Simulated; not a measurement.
## Geometry relaxation, with input and output: PbO

- system: PbO (P6₃/mmc, 4 atoms in the cell)
- method: DFT PBE, scalar-relativistic, plane waves, PAW, no spin polarisation

The structure was built on a prototype by a generator; it need not be a known phase. It belongs to a series of runs on one base structure; here: volume × 0.945.

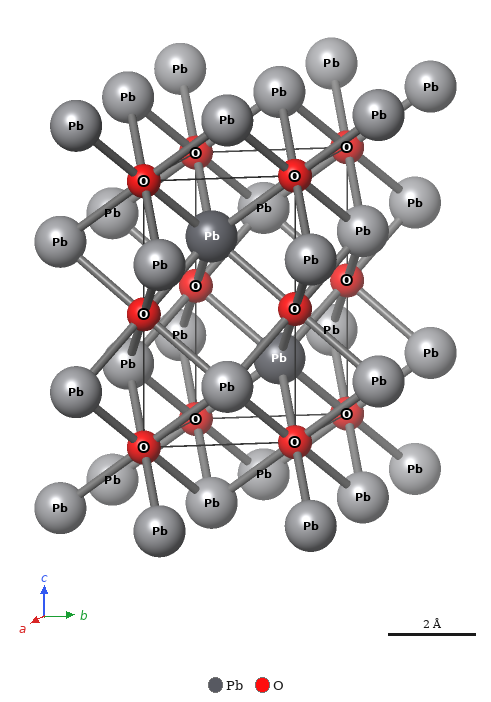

*The structure as given in the input (ball-and-stick view of the cell of the calculation, seen slightly off an axis; neighbours outside the cell are drawn fainter). An atom can appear more than once, as a periodic image.*

Near neighbours in the periodic cell (some may lie outside the picture): Pb has 6 O at 2.58 Å; O has 6 Pb at 2.58 Å.

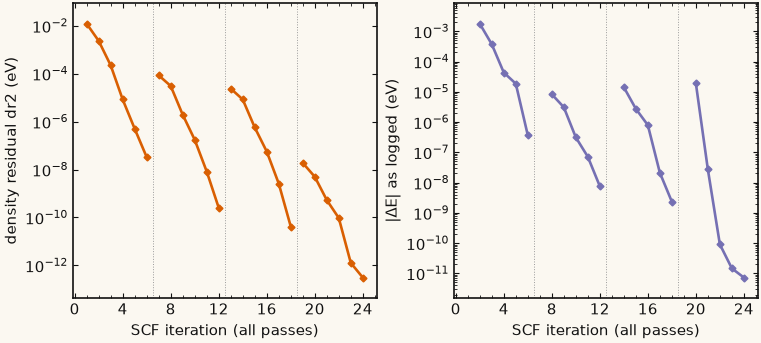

*Convergence of the self-consistent field: density residual dr2 and size of the energy change against the SCF iteration. The dotted lines part the SCF passes of the relaxation: geometry steps, rejected trials and re-solves on a re-selected basis.*

The passes take 6, 6, 6 and 6 iterations.

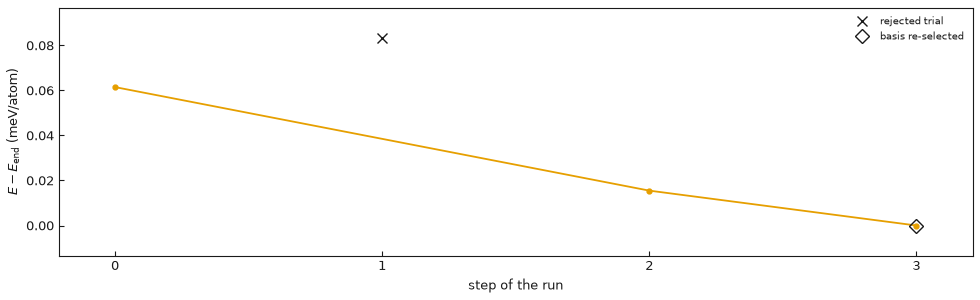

*Progress of the relaxation, step by step (the first geometry is step 0 here and step 1 in the log).*

The energy falls by next to nothing (0.0 meV per atom) in 2 geometry steps. All forces vanish by symmetry, so only the cell relaxes. The pressure goes from 5.28 to 5.22 GPa. The line search rejected the trial step at point 1 (counted from 0) and went back. No atom moves by more than 0.005 Å relative to the cell. The space group stays P6_3/mmc (No. 194). A last SCF at the same geometry on a re-selected plane-wave basis shifts the energy by next to nothing (0.0 meV per atom). (Atoms are counted from 1 in the order of the input.)

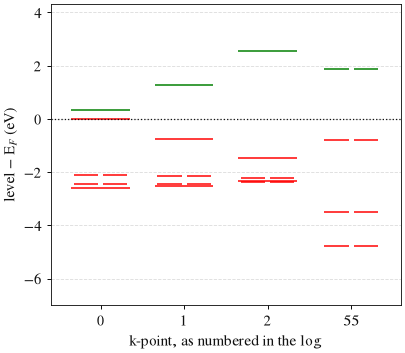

*Kohn–Sham levels near the Fermi level (dotted) at the few k-points that the log prints; levels within 0.02 eV of each other stand side by side.*

Among these points the highest filled and lowest empty levels are 0.35 eV apart; the gap on the full mesh, 0.02 eV, has an edge at a point that isn't printed.

The input and output of the run follow.

**Input**
```yaml
crystal:
  lattice:
    - [3.541901058, 0.0, 0.0]
    - [-1.770950529, 3.0673762939, 0.0]
    - [0.0, 0.0, 6.2634500661]
  atoms:
    - { symbol: Pb, position: [0.3333333333, 0.6666666667, 0.25] }
    - { symbol: Pb, position: [0.6666666667, 0.3333333333, 0.75] }
    - { symbol: O, position: [0.0, 0.0, 0.0] }
    - { symbol: O, position: [0.0, 0.0, 0.5] }
basis:
  ecutwfc: 420
  ecutrho_ratio: 4
kpoints:
  mp_grid: { grid: [10, 10, 6] }
hamiltonian:
  xc: pbe
scf:
  occupations: { method: gaussian, width: 0.05 }
output:
  forces: true
  stress: true
  eigenvalues: true
relax:
  f_tol: 0.01
  max_steps: 40
  cell: { stress_tol: 0.1, fix: [volume] }
```

Command:
```bash
dft run input.yaml --threads 2 --pin off --max-ram 2662MiB --backend cpu --events-out ev --progress --plain --runs-dir out
```

**Output**
```
Engine: dft, aarch64-unknown-linux-gnu
Pseudopotentials: kind: paw
Pseudopotential: Pb, paw, valence charge 14, recommended cutoff 420 eV (normal), Pb.paw
Pseudopotential: O, paw, valence charge 6, recommended cutoff 420 eV (normal), O.paw
Functional definition: PBE
  parameter kappa = 0.804
  parameter beta = 0.06672455060314922
  exchange = pbe_x(kappa = kappa, mu = beta*pi^2/3)
  correlation = pbe_c(beta = beta)
Crystal: 4 atoms, lattice volume = 68.048 Å³
Basis set: ecut = 420 eV, 1299 PW (Γ), exchange–correlation on 48×48×90 points (8 copies of the dense FFT grid, shifted against one another)
Bands: 24, of which v1, the nominal top of the filled ones, is band 20 counted from 1 (19 counted from 0)
Symmetry: 24 space group operations
Space group: P63/mmc (ITA 194), of the structure as read, at distance tolerance 4.1e-5 Å
k-points: 56 of 600
Non-local potential: Pb, projectors of the file, l = 0: 2, l = 1: 2, l = 2: 2, l = 3: 2
Non-local potential: O, projectors of the file, l = 0: 2, l = 1: 2, l = 2: 1
PAW form: soft (Blöchl's): semilocal exchange-correlation on the pseudo side does not see the compensation charge
PAW one-centre angular grid: Pb, 590 points (default); XC on 64 Gauss nodes
PAW one-centre angular grid: O, 110 points (default); XC on 64 Gauss nodes
Initial density: superposition of atomic densities (neutral atoms: chi_scale 0, normalization atom), corrected by the library's trained network
Initial wavefunctions: pseudopotential atomic-orbital guess
Functional: x = pbe(κ = 0.804, μ = 0.2195149727645171), c = pbe(β = 0.06672455060314922)
SCF iter   1: F=—  HF=-24946.134570 eV  |F-HF|=—  |Δ(HF+E_count)|=         —  Δρ=4.24e-3  dr2=1.22e-2  ethr=1.77e-3  ⟨swp⟩=6.4  Hψ=6438  notcnv=0
preconditioner: auto → Kerker (q_TF=auto, 2.497 Å⁻¹)  [metal: Δε(μ)=0.034 eV  Ē_g=15.234 eV  σ=0.050 eV  W_gap=0.37  n_scr=22 (ndim 8)  ℏωp=28.5 eV  f_vac=0.000  D(μ)=0.42/eV (n_scr^D=2)]
SCF iter   2: F=—  HF=-24946.132790 eV  |F-HF|=—  |Δ(HF+E_count)|=   1.78e-3  Δρ=1.74e-3  dr2=2.35e-3  ethr=3.05e-5  ⟨swp⟩=1.9  Hψ=2105  notcnv=0
SCF iter   3: F=—  HF=-24946.132416 eV  |F-HF|=—  |Δ(HF+E_count)|=   3.74e-4  Δρ=4.43e-4  dr2=2.24e-4  ethr=5.88e-6  ⟨swp⟩=2.1  Hψ=1568  notcnv=0
SCF iter   4: F=—  HF=-24946.132373 eV  |F-HF|=—  |Δ(HF+E_count)|=   4.34e-5  Δρ=1.15e-4  dr2=8.40e-6  ethr=5.59e-7  ⟨swp⟩=2.5  Hψ=1849  notcnv=0
SCF iter   5: F=—  HF=-24946.132392 eV  |F-HF|=—  |Δ(HF+E_count)|=   1.86e-5  Δρ=2.48e-5  dr2=5.05e-7  ethr=2.10e-8  ⟨swp⟩=2.5  Hψ=2177  notcnv=0
SCF iter   6: F=-24946.132392 eV  HF=-24946.132392 eV  |F-HF|=2.37e-9  |Δ(HF+E_count)|=   3.69e-7  Δρ=6.41e-6  dr2=3.29e-8  ethr=2.50e-10  ⟨swp⟩=6.8  Hψ=6552  notcnv=0
SCF 1 converged in 6 iterations: F = -24946.132392 eV  dr2 = 3.29e-8
  greatest PAW one-centre occupation: 0.983 electrons in one spin orbital (limit 2), on the Pb atom at site 1 (counted from 0), in its partial waves of l = 2
relax step   1: F+E_penalty+E_count = -24946.13239194 eV  Δ(F+E_penalty+E_count) = +0.000e0 eV  max|allowed force component| = 3.701e-17 eV/Å  Δτ_max = 0.0000 Å  P = +5.283 GPa  Ω = 68.048 Å³  fix = [volume]  reactions: volume +5.283 GPa  (6 SCF iters, dr2 threshold 1.00e-7 eV, accepted)
Basis set: ecut = 420 eV, 1323 PW (Γ), exchange–correlation on 48×48×90 points (8 copies of the dense FFT grid, shifted against one another)
Initial density: handed on by an earlier stage of this run
Initial wavefunctions: those handed on with the density
iter 1 solved again at ethr=2.54e-7 eV; its pass at ethr=3.10e-3 eV (dr2=1.02e-4 eV) is discarded
SCF iter   1: F=—  HF=-24946.132298 eV  |F-HF|=—  |Δ(HF+E_count)|=         —  Δρ=4.71e-4  dr2=8.54e-5  ethr=2.54e-7  ⟨swp⟩=2.6  Hψ=9232  notcnv=0
preconditioner: auto → Kerker (q_TF=auto, 2.497 Å⁻¹)  [metal: Δε(μ)=0.021 eV  Ē_g=15.233 eV  σ=0.050 eV  W_gap=0.22  n_scr=22 (ndim 8)  ℏωp=28.5 eV  f_vac=0.000  D(μ)=0.45/eV (n_scr^D=2)]
SCF iter   2: F=—  HF=-24946.132306 eV  |F-HF|=—  |Δ(HF+E_count)|=   8.31e-6  Δρ=2.57e-4  dr2=3.08e-5  ethr=2.13e-7  ⟨swp⟩=1.0  Hψ=1344  notcnv=0
SCF iter   3: F=—  HF=-24946.132303 eV  |F-HF|=—  |Δ(HF+E_count)|=   3.10e-6  Δρ=4.81e-5  dr2=1.94e-6  ethr=7.70e-8  ⟨swp⟩=2.1  Hψ=2128  notcnv=0
SCF iter   4: F=—  HF=-24946.132303 eV  |F-HF|=—  |Δ(HF+E_count)|=   3.13e-7  Δρ=1.35e-5  dr2=1.75e-7  ethr=4.85e-9  ⟨swp⟩=1.8  Hψ=1773  notcnv=0
iter 5 did not close the SCF: its close was put off for the readings that it lacked (scf_convergence_deferred on its scf_iter line)
SCF iter   5: F=-24946.132304 eV  HF=-24946.132304 eV  |F-HF|=6.54e-9  |Δ(HF+E_count)|=   7.15e-8  Δρ=3.64e-6  dr2=8.26e-9  ethr=4.38e-10  ⟨swp⟩=2.4  Hψ=2070  notcnv=0
SCF iter   6: F=-24946.132304 eV  HF=-24946.132304 eV  |F-HF|=5.09e-11  |Δ(HF+E_count)|=   7.60e-9  Δρ=6.93e-7  dr2=2.53e-10  ethr=2.07e-11  ⟨swp⟩=2.7  Hψ=5021  notcnv=0
SCF 2 converged in 6 iterations: F = -24946.132304 eV  dr2 = 2.53e-10
relax step   2: F+E_penalty+E_count = -24946.13230358 eV  Δ(F+E_penalty+E_count) = +8.837e-5 eV  max|allowed force component| = 2.313e-17 eV/Å  Δτ_max = 0.0000 Å  P = +5.154 GPa  Ω = 68.048 Å³  energy of the carried Pulay correction = -4.895e-5 eV  fix = [volume]  (6 SCF iters, dr2 threshold 1.69e-7 eV, rejected (line search))
iter 1 solved again at ethr=6.33e-8 eV; its pass at ethr=3.10e-3 eV (dr2=2.53e-5 eV) is discarded
SCF iter   1: F=—  HF=-24946.132563 eV  |F-HF|=—  |Δ(HF+E_count)|=         —  Δρ=2.47e-4  dr2=2.39e-5  ethr=6.33e-8  ⟨swp⟩=3.1  Hψ=8864  notcnv=0
preconditioner: auto → Kerker (q_TF=auto, 2.497 Å⁻¹)  [metal: Δε(μ)=0.016 eV  Ē_g=15.233 eV  σ=0.050 eV  W_gap=0.18  n_scr=22 (ndim 8)  ℏωp=28.5 eV  f_vac=0.000  D(μ)=0.47/eV (n_scr^D=2)]
SCF iter   2: F=—  HF=-24946.132578 eV  |F-HF|=—  |Δ(HF+E_count)|=   1.42e-5  Δρ=1.34e-4  dr2=8.42e-6  ethr=5.98e-8  ⟨swp⟩=1.0  Hψ=1344  notcnv=0
SCF iter   3: F=—  HF=-24946.132575 eV  |F-HF|=—  |Δ(HF+E_count)|=   2.75e-6  Δρ=2.49e-5  dr2=5.71e-7  ethr=2.10e-8  ⟨swp⟩=1.8  Hψ=1854  notcnv=0
SCF iter   4: F=—  HF=-24946.132576 eV  |F-HF|=—  |Δ(HF+E_count)|=   7.94e-7  Δρ=7.91e-6  dr2=5.64e-8  ethr=1.43e-9  ⟨swp⟩=1.8  Hψ=1665  notcnv=0
SCF iter   5: F=—  HF=-24946.132576 eV  |F-HF|=—  |Δ(HF+E_count)|=   2.12e-8  Δρ=2.02e-6  dr2=2.59e-9  ethr=1.41e-10  ⟨swp⟩=2.4  Hψ=2154  notcnv=0
SCF iter   6: F=-24946.132576 eV  HF=-24946.132576 eV  |F-HF|=6.55e-11  |Δ(HF+E_count)|=   2.34e-9  Δρ=3.05e-7  dr2=4.18e-11  ethr=1.00e-12  ⟨swp⟩=4.8  Hψ=6766  notcnv=0
SCF 3 converged in 6 iterations: F = -24946.132576 eV  dr2 = 4.18e-11
relax step   3: F+E_penalty+E_count = -24946.13257564 eV  Δ(F+E_penalty+E_count) = -1.837e-4 eV  max|allowed force component| = 3.701e-17 eV/Å  Δτ_max = 0.0000 Å  P = +5.222 GPa  Ω = 68.048 Å³  energy of the carried Pulay correction = -2.337e-5 eV  fix = [volume]  reactions: volume +5.222 GPa  (6 SCF iters, accepted)
Initial wavefunctions: pseudopotential atomic-orbital guess (no wavefunctions were taken with the density)
iter 1 solved again at ethr=9.85e-8 eV; its pass at ethr=3.10e-3 eV (dr2=3.94e-5 eV) is discarded
SCF iter   1: F=—  HF=-24946.132619 eV  |F-HF|=—  |Δ(HF+E_count)|=         —  Δρ=1.52e-5  dr2=1.89e-8  ethr=9.85e-8  ⟨swp⟩=3.8  Hψ=10398  notcnv=0
preconditioner: auto → Kerker (q_TF=auto, 2.497 Å⁻¹)  [metal: Δε(μ)=0.017 eV  Ē_g=15.232 eV  σ=0.050 eV  W_gap=0.19  n_scr=22 (ndim 8)  ℏωp=28.5 eV  f_vac=0.000  D(μ)=0.47/eV (n_scr^D=2)]
SCF iter   2: F=—  HF=-24946.132638 eV  |F-HF|=—  |Δ(HF+E_count)|=   1.92e-5  Δρ=7.98e-6  dr2=5.00e-9  ethr=4.72e-11  ⟨swp⟩=3.0  Hψ=2786  notcnv=0
SCF iter   3: F=—  HF=-24946.132638 eV  |F-HF|=—  |Δ(HF+E_count)|=   2.72e-8  Δρ=1.10e-6  dr2=5.33e-10  ethr=1.25e-11  ⟨swp⟩=2.0  Hψ=2465  notcnv=0
iter 4 did not close the SCF: its close was put off for the readings that it lacked (scf_convergence_deferred on its scf_iter line)
SCF iter   4: F=-24946.132638 eV  HF=-24946.132638 eV  |F-HF|=5.46e-11  |Δ(HF+E_count)|=  9.09e-11  Δρ=4.19e-7  dr2=9.48e-11  ethr=1.33e-12  ⟨swp⟩=1.9  Hψ=1573  notcnv=0
iter 5 did not close the SCF: its close was put off for the readings that it lacked (scf_convergence_deferred on its scf_iter line)
SCF iter   5: F=-24946.132638 eV  HF=-24946.132638 eV  |F-HF|=2.55e-11  |Δ(HF+E_count)|=  1.46e-11  Δρ=4.27e-8  dr2=1.27e-12  ethr=1.00e-12  ⟨swp⟩=1.1  Hψ=1350  notcnv=0
SCF iter   6: F=-24946.132638 eV  HF=-24946.132638 eV  |F-HF|=1.09e-11  |Δ(HF+E_count)|=  7.28e-12  Δρ=1.96e-8  dr2=3.10e-13  ethr=1.00e-12  ⟨swp⟩=4.0  Hψ=4479  notcnv=0
SCF 4 converged in 6 iterations: F = -24946.132638 eV  dr2 = 3.10e-13
relax step   4: F+E_penalty+E_count = -24946.13263772 eV  Δ(F+E_penalty+E_count) = -6.207e-5 eV  max|allowed force component| = 3.238e-17 eV/Å  Δτ_max = 0.0000 Å  P = +5.222 GPa  Ω = 68.048 Å³  fix = [volume]  reactions: volume +5.222 GPa  stress off target by 1.22e-2 GPa on what of the cell is left free  SCF on the basis re-selected at this cell (its energy is not comparable with the rows above)  (6 SCF iters)
basis re-selected at this cell: Δ(F+E_penalty+E_count) = -6.207e-5 eV, ΔP = +0.000 GPa vs the last step (what re-selecting the basis moved, of the pressure what is left beyond the Pulay correction that the steps carried, after the strain that the cell walked since its last selection, with what the two solves' SCF thresholds leave and, on support functions, any second-order correction that the steps lacked; it is no measure of the basis error at this ecutwfc). This SCF's stress stands 1.22e-2 GPa from its target on what of the cell is left free (relax.cell.stress_tol is 1.00e-1 GPa) and its largest allowed force component is 3.24e-17 eV/Å (relax.f_tol is 1.00e-2 eV/Å): within both
SCF converged after 6 iterations
Free energy (F): -24946.132638 eV
Harris-Foulkes:  -24946.132638 eV  (|F-HF|=1.09e-11)
Internal energy: -24946.132048 eV  (E = F + TS)
E sigma→0 (E₀):  -24946.132343 eV
Entropy (-TS):   -0.000590 eV (-0.148 meV/atom)
Fermi energy:    11.216406 eV
--- Per-component energies (eV) ---
  E_band       = -14.798624
  E_kinetic    = 923.972085
  E_local      = -2384.860363  (includes V_loc(G=0)·N_el)
  E_nonlocal   = 796.611845
  E_hartree    = 918.083628
  E_xc         = -591.616374
  E_vxc        = -456.048214  (∫ρ·V_xc dr)
  E_paw        = -21121.025216  (= ΣΔE_a)
  E_vpaw       = -730.646023  (= ΣTr[D̂ρ^β])
  E_aug_tail   = 0.004792  (compensation charges beyond the density's cutoff)
  E_ewald      = -3487.302444
  E_smearing   = -0.000590  (= −TS)
  E_closure    = 0.000000  (closes the sum)
  Σ components = -24946.132638   (vs F -24946.132638, Δ=0.00e0)
--- Forces (eV/Å), atoms counted from 1 ---
  atom   1  Pb     0.00000000    -0.00000000    -0.00000000
  atom   2  Pb    -0.00000000     0.00000000     0.00000000
  atom   3  O      0.00000000     0.00000000    -0.00000000
  atom   4  O      0.00000000     0.00000000     0.00000000
  max |Σ_I F_I| component: 2.31e-18 eV/Å
--- Stress (GPa, compression-positive) ---
        5.216315      -0.000000       0.000000
       -0.000000       5.216315       0.000000
        0.000000       0.000000       5.234591
  P = ⅓ Tr σ = 5.2224 GPa (52.224 kbar)
--- Band table (eV; the first three rows and the last of 56) ---
  k-point 0: bands = ["-6.8838", "-6.1240", "-5.4212", "-5.4212", "-5.3985", "-5.3968", "-5.3888", "-5.3888", "-5.2425", "-5.2425", "-5.1823", "-5.1823", "1.8543", "3.4815", "8.6224", "8.7591", "8.7591", "9.0928", "9.0928", "11.2033", "11.5496", "17.0554", "17.0554", "19.5372"]
  k-point 1: bands = ["-6.8392", "-6.1831", "-5.4212", "-5.4212", "-5.3974", "-5.3964", "-5.3929", "-5.3929", "-5.2362", "-5.2362", "-5.1844", "-5.1844", "1.9675", "3.3757", "8.6832", "8.7781", "8.7781", "9.0664", "9.0664", "10.4519", "12.4931", "17.2017", "17.2017", "18.3490"]
  k-point 2: bands = ["-6.7137", "-6.3369", "-5.4192", "-5.4192", "-5.4027", "-5.4027", "-5.3956", "-5.3955", "-5.2211", "-5.2211", "-5.1914", "-5.1914", "2.2729", "3.0846", "8.8322", "8.8322", "8.8768", "8.9977", "8.9977", "9.7454", "13.7685", "16.7563", "17.6197", "17.6197"]
  k-point 55: bands = ["-6.6457", "-6.6457", "-5.3769", "-5.3769", "-5.3288", "-5.3288", "-5.2785", "-5.2785", "-5.1706", "-5.1706", "-4.4787", "-4.4787", "3.6962", "3.6962", "6.4399", "6.4399", "7.7074", "7.7074", "10.4361", "10.4361", "13.0813", "13.0813", "15.6416", "15.6416"]
--- Relaxed structure (3 steps of the walk, 2 accepted, 1 SCFs on fresh bases) ---
  F+E_penalty+E_count = -24946.13263772 eV   max|allowed force component| = 3.238e-17 eV/Å   (the final SCF, on the basis selected at the relaxed cell)
  cell:  # Å, volume = 68.0483 Å³
    - [3.5374836353605694, 0.0, 0.0]
    - [-1.7687418176802847, 3.063550693693981, 0.0]
    - [0.0, 0.0, 6.279102764044264]
  atoms:
    - { symbol: Pb, position: [0.33333333333333326, 0.6666666666666666, 0.24999999999999997] }
    - { symbol: Pb, position: [0.6666666666666667, 0.3333333333333332, 0.7499999999999999] }
    - { symbol: O, position: [6.601368043670827e-36, 1.3080736324309396e-36, -2.9131027727008743e-49] }
    - { symbol: O, position: [3.6816812360437916e-36, 0.0, 0.49999999999999994] }
```

**Trajectory as extended XYZ (Å, eV, eV/Å), 4 frames, from step=1 to step=4**
```
4
Lattice="3.5419 0.0000 0.0000 -1.7710 3.0674 0.0000 0.0000 0.0000 6.2634" Properties=species:S:1:pos:R:3:forces:R:3 step=1 energy=-24946.13239 pressure_GPa=5.28
Pb    0.0000    2.0449    1.5659    0.0000   0.0000   0.0000
Pb    1.7710    1.0225    4.6976    0.0000   0.0000   0.0000
O     0.0000    0.0000    0.0000    0.0000   0.0000   0.0000
O     0.0000    0.0000    3.1317    0.0000   0.0000   0.0000
4
Lattice="3.5327 0.0000 0.0000 -1.7663 3.0594 0.0000 0.0000 0.0000 6.2962" Properties=species:S:1:pos:R:3:forces:R:3 step=2 energy=-24946.13230 pressure_GPa=5.15 accepted=F
Pb    0.0000    2.0396    1.5741    0.0000   0.0000   0.0000
Pb    1.7663    1.0198    4.7222    0.0000   0.0000   0.0000
O     0.0000    0.0000    0.0000    0.0000   0.0000   0.0000
O     0.0000    0.0000    3.1481    0.0000   0.0000   0.0000
4
Lattice="3.5375 0.0000 0.0000 -1.7687 3.0636 0.0000 0.0000 0.0000 6.2791" Properties=species:S:1:pos:R:3:forces:R:3 step=3 energy=-24946.13258 pressure_GPa=5.22
Pb    0.0000    2.0424    1.5698    0.0000   0.0000   0.0000
Pb    1.7687    1.0212    4.7093    0.0000   0.0000   0.0000
O     0.0000    0.0000    0.0000    0.0000   0.0000   0.0000
O     0.0000    0.0000    3.1396    0.0000   0.0000   0.0000
4
Lattice="3.5375 0.0000 0.0000 -1.7687 3.0636 0.0000 0.0000 0.0000 6.2791" Properties=species:S:1:pos:R:3:forces:R:3 step=4 energy=-24946.13264 pressure_GPa=5.22
Pb    0.0000    2.0424    1.5698    0.0000   0.0000   0.0000
Pb    1.7687    1.0212    4.7093    0.0000   0.0000   0.0000
O     0.0000    0.0000    0.0000    0.0000   0.0000   0.0000
O     0.0000    0.0000    3.1396    0.0000   0.0000   0.0000
```

**Summary**

```tsv
quantity	value
outcome	converged
space group (tolerance 0.01 Å)	P6₃/mmc (194)
electrons treated	40
free energy	−24946.1326 eV
Fermi energy	11.216 eV
gap on the k-point mesh	0.02 eV
pressure	5.22 GPa
final volume	68.05 Å³
largest force (length of the vector) at the end	under 0.001 eV/Å
final cell	a = 3.537 Å, b = 3.537 Å, c = 6.279 Å, α = 90.00°, β = 90.00°, γ = 120.00°
hardware	2 threads of Arm Neoverse V2, 24 GiB of memory available, shared host
wall time	9.3 s (CPU time 18 s)
peak memory	0.39 GiB
```

Spin–orbit coupling is left out, which matters for Pb. The cell is under a pressure of 5.2 GPa at this level, so it is not at its equilibrium volume.
